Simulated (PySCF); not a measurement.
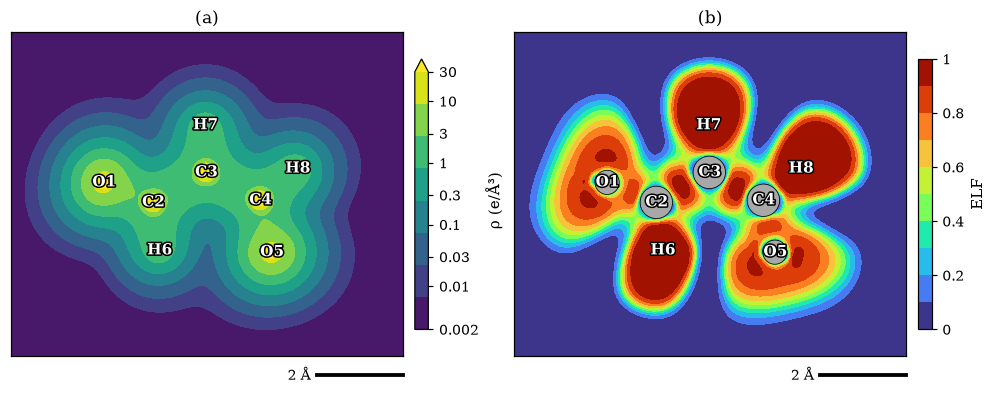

The picture shows: C$_{3}$H$_{3}$O$_{2}$ (SMILES O=C/C=C/[O-]) (charge −1). (a) total electron density; (b) ELF on the molecular plane. Grey discs cover the atomic cores in the ELF map.

Geometry: PBE0-D3(BJ)/def2-SVP.

All numbers below come from DFT single point, gas phase, functional wB97X in PySCF.

```yaml
atoms:
  - { symbol: O, position_ang: [2.3765, -0.2596, 0.2208] }
  - { symbol: C, position_ang: [1.1616, -0.4203, 0.3904] }
  - { symbol: C, position_ang: [0.0921, 0.3477, -0.1304] }
  - { symbol: C, position_ang: [-1.2688, 0.0643, 0.1376] }
  - { symbol: O, position_ang: [-1.7694, -0.8378, 0.8196] }
  - { symbol: H, position_ang: [0.8025, -1.2714, 1.0347] }
  - { symbol: H, position_ang: [0.3320, 1.2045, -0.7715] }
  - { symbol: H, position_ang: [-1.9709, 0.8008, -0.3705] }
```

Question: Describe what can be read from this map.

Answer: Atoms in the plane: O, C and H.
C–O (1.24 Å): the density is about 3.1 e/Å³ at the midpoint; the ELF peaks at about 0.85 between the atoms (a polar covalent bond).
C–C (1.42 Å): ρ is about 2.1 e/Å³ halfway; the ELF peaks at about 0.95 between the atoms, as expected for a covalent bond.
C–H (1.10 Å): ρ at the midpoint is about 1.9 e/Å³; the ELF climbs to about 1 towards the hydrogen, as it does in any bond to H (a covalent bond by its length).
The ELF also peaks beside O5 and O1, away from the bonds: lone-pair regions.

Time and hardware: the PySCF run behind this (8 atoms in its input) took 9.5 s (wall time) on one thread of Arm Neoverse V1, with a peak memory of 0.61 GiB. The host was shared with other jobs.
